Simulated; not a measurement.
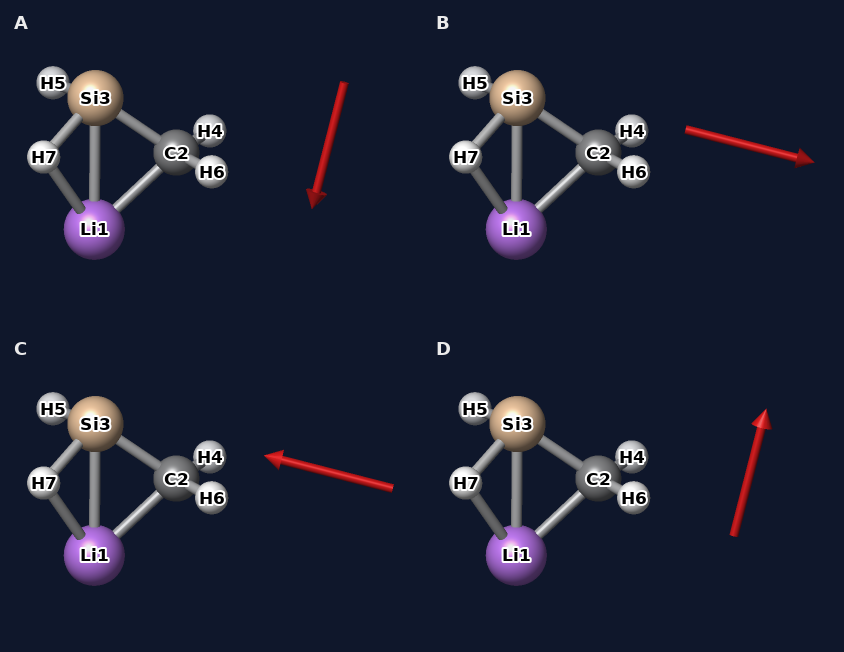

The same molecule four times, each with an arrow. The species is neutral and a spin doublet. Computed geometry: PBE0-D4/def2-TZVP optimisation. No frequency run is at hand to confirm it as a minimum. Method: UKS PBE0-D4/def2-TZVP.

**Which arrow points along the dipole moment, from the negative to the positive end?**

A. The dipole moment is 5.15 D; it points from the side of Si3 to the side of Li1 (the outermost atoms at the two ends).

Timing: the PBE0-D4/def2-TZVP run behind this (7 atoms in its input) took 25 s of wall time on 2 threads of Arm Neoverse V2. The host was shared, and the program was a development build.
